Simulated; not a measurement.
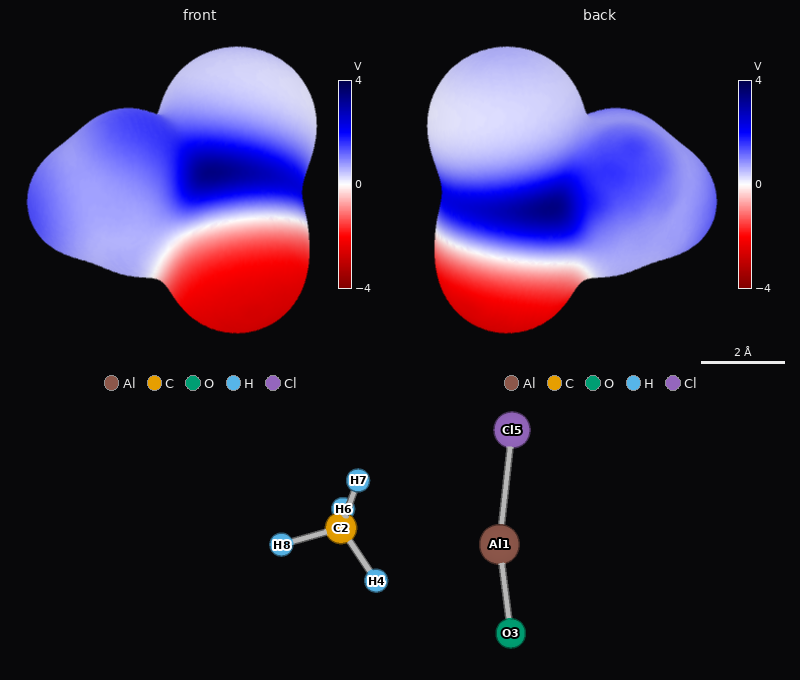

*AlClO···CH4. The molecular electrostatic potential painted on the density surface at 0.002 e/bohr³, seen from the front and from behind; red is negative and blue positive. The bare structure is drawn below in the same view.*

The product side of a reaction path; geometry: PBE0-D4/def2-TZVP.

Theory: RKS PBE0-D4/def2-TZVPP.

The calculation's input:

```
crystal:
  periodic: [false, false, false]
  atoms:
    - {symbol: Al, position_ang: [-1.126191, 1.200179, -0.368974]}
    - {symbol: C, position_ang: [0.688424, -0.805707, 0.160460]}
    - {symbol: O, position_ang: [-1.787066, 0.658967, -1.715511]}
    - {symbol: H, position_ang: [-0.012511, -0.743645, -0.687763]}
    - {symbol: Cl, position_ang: [-0.569677, 2.263197, 1.314901]}
    - {symbol: H, position_ang: [0.167965, -0.850536, 1.118444]}
    - {symbol: H, position_ang: [1.405167, 0.017055, 0.159483]}
    - {symbol: H, position_ang: [1.233790, -1.739510, 0.019061]}
basis:
  gaussian: {orbitals: def2-TZVPP}
hamiltonian: {xc: pbe0, dispersion: d4}
output: {orbitals: {seedname: orbitals}}
```

Launched as:

```sh
dft run in.yaml --threads 4 --pin off --events-out ev --progress --plain --max-ram 9574MiB
```

Which sites attract a positive test charge, and which a negative one?

A positive charge is drawn to the negative regions and a negative charge to the positive ones. The most negative region (about −2.6 V) lies over O3, the most positive (about +3.3 V) over Al1. O3 is a likely acceptor of a hydrogen bond.

Cost: the PBE0-D4/def2-TZVPP run behind this (8 atoms in its input) took 2.2 s of wall time on 4 threads of Arm Neoverse V1. The host was shared, so the time is rough. The program was a development build.
